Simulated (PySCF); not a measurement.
# CH4S3 (SMILES CSSS): levels of theory compared

Aim: a comparison of 6 runs (CCSD(T)/STO-3G, CCSD(T)/3-21G, CCSD(T)/6-31G, CCSD(T)/6-31G*, CCSD(T)/6-31G**, CCSD(T)/6-311G**) of CH4S3. The job is set up through a Python script.

Program for the calculation: PySCF 2.14.0.

### Step 1. The structure to begin with

The species is CH4S3 (8 atoms), meant as a singlet with charge 0. SMILES: `CSSS`. The coordinates come from a PBE0-D4/def2-TZVP relaxation. This is one conformer, not always the lowest.

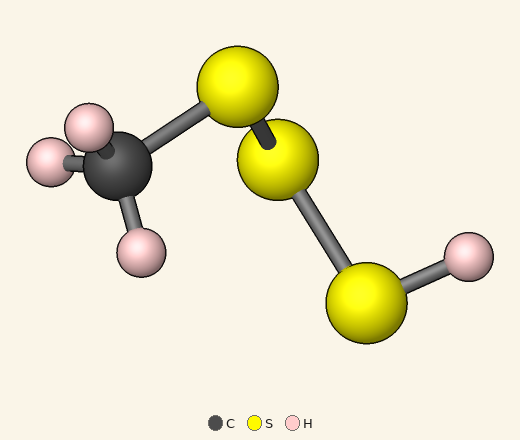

The structure, seen from a chosen angle (carbon dark grey, sulfur yellow, hydrogen pink).

### Step 2. A single-point energy at CCSD(T)/STO-3G (run 1)

File calc.py:

```python
# CSSS
from pyscf import gto, scf, cc

mol = gto.M(
    atom='''
C     -0.692207     2.520895    -0.822787
S      1.613448     1.200165     1.305234
S      2.471384    -2.155044    -0.343741
S     -0.334482    -4.679151     0.578634
H      0.085416     2.705332    -2.719505
H     -1.163504     4.389267    -0.083148
H     -2.390315     1.355123    -0.844897
H      0.584114    -5.444490     2.824952
''',
    max_memory=1860,
    basis='sto-3g',
    unit='bohr',
    verbose=4,
)

mf = scf.RHF(mol)
mf.conv_tol = 1e-10
mf.kernel()
if not mf.converged:
    mf = mf.newton().run(mf.mo_coeff, mf.mo_occ)

mycc = cc.CCSD(mf, frozen=16)
mycc.kernel()
e_t = mycc.ccsd_t()
etot = mycc.e_tot + e_t
print('Final energy', etot)
```

Run with:

```
$ OMP_NUM_THREADS=1 python calc.py
```

The log of the run:

```text
PySCF version 2.14.0

[... 62 lines left out ...]
converged SCF energy = -1219.25940969102
[... 12 lines left out ...]
Init t2, MP2 energy = -1219.37994422243  E_corr(MP2) -0.120534531404161
[... 10 lines left out ...]
CCSD converged
[... 2 lines left out ...]
Final energy -1219.4242484928848
```

Wall time 0.93 s (1 thread of Arm Neoverse V1, shared host); peak memory 0.11 GiB.

### Step 3. The energy at CCSD(T)/3-21G (run 2)

File job.py:

```python
# CSSS
from pyscf import gto, cc

mol = gto.Mole()
mol.atom = [
    ('C', (-0.366300, 1.334000, -0.435400)),
    ('S', (0.853800, 0.635100, 0.690700)),
    ('S', (1.307800, -1.140400, -0.181900)),
    ('S', (-0.177000, -2.476100, 0.306200)),
    ('H', (0.045200, 1.431600, -1.439100)),
    ('H', (-0.615700, 2.322700, -0.044000)),
    ('H', (-1.264900, 0.717100, -0.447100)),
    ('H', (0.309100, -2.881100, 1.494900)),
]
mol.verbose = 3
mol.spin = 0
mol.basis = '3-21g'
mol.max_memory = 1860
mol.build()

mf = mol.RHF()
mf.conv_tol = 1e-10
mf.kernel()
if not mf.converged:
    mf = mf.newton().run(mf.mo_coeff, mf.mo_occ)

mycc = cc.CCSD(mf, frozen=16)
mycc.kernel()
e_t = mycc.ccsd_t()
energy = mycc.e_tot + e_t
print(f'total energy: {energy:.8f} hartree')
```

Run with:

```
$ OMP_NUM_THREADS=1 python job.py
```

The log of the run:

```text
converged SCF energy = -1226.61012167638
E(CCSD) = -1226.908252194147  E_corr = -0.2981305177714522
CCSD(T) correction = -0.00650356022199405
total energy: -1226.91475575 hartree
```

It took 2.9 s on 1 thread of Arm Neoverse V1, shared host; peak memory 0.15 GiB.

Runs 3 to 5 aren't shown in full; the table further down has their settings and results.

### Step 4. A single-point energy at CCSD(T)/6-311G(d,p) (run 6)

calc.py, as its differences from that of step 2:

```diff
@@ -1,6 +1,5 @@
-# CSSS
 from pyscf import gto, scf, cc
 
-mol = gto.M(
-    atom='''
+mol = gto.Mole()
+mol.atom = '''
 C     -0.692207     2.520895    -0.822787
@@ -13,8 +12,9 @@
 H      0.584114    -5.444490     2.824952
-''',
-    max_memory=1860,
-    basis='sto-3g',
-    unit='bohr',
-    verbose=4,
-)
+'''
+mol.charge = 0
+mol.basis = '6-311g**'
+mol.max_memory = 1860
+mol.unit = 'bohr'
+mol.verbose = 3
+mol.build()
 
@@ -29,3 +29,3 @@
 e_t = mycc.ccsd_t()
-etot = mycc.e_tot + e_t
-print('Final energy', etot)
+energy = mycc.e_tot + e_t
+print(f'total energy: {energy:.8f} hartree')
```

Run with:

```
$ OMP_NUM_THREADS=1 python calc.py
```

The log of the run:

```text
converged SCF energy = -1232.80594378564
E(CCSD) = -1233.40492303322  E_corr = -0.5989792475839669
CCSD(T) correction = -0.0213294238338384
total energy: -1233.42625246 hartree
```

Wall time 1.9 min (1 thread of Arm Neoverse V1, shared host); peak memory 0.97 GiB.

### Step 5. Overview of the runs

```csv
run,level,energy (Eh),dipole moment (D) of the reference,HOMO energy (eV),LUMO energy (eV),wall time
1,CCSD(T)/STO-3G,-1219.424248,0.66,-6.81,8.57,0.93 s
2,CCSD(T)/3-21G,-1226.914756,1.56,-10.18,2.06,2.9 s
3,CCSD(T)/6-31G,-1232.869192,1.55,-10.13,2.04,3.3 s
4,CCSD(T)/6-31G* (spherical functions),-1233.278181,1.33,-9.87,2.60,14 s
5,CCSD(T)/6-31G** (spherical functions),-1233.314354,1.34,-9.86,2.60,27 s
6,CCSD(T)/6-311G**,-1233.426252,1.38,-9.90,2.31,1.9 min
```

### Step 6. Outcome

```
                                           quantity           value
                                run 6: total energy  -1233.42625 Eh
        run 6: dipole moment (Hartree–Fock density)          1.38 D
         run 6: HOMO energy (Hartree–Fock orbitals)        -9.90 eV
         run 6: LUMO energy (Hartree–Fock orbitals)         2.31 eV
       run 6: HOMO–LUMO gap (Hartree–Fock orbitals)        12.20 eV
run 6: correlation energy (16 core orbitals frozen)      -620.3 mEh
                              run 6: (T) correction      -21.33 mEh
                               run 6: T1 diagnostic           0.012
```

In run 1 the basis is minimal, so the values are rough. All runs together took 2.7 min, the longest 1.9 min.
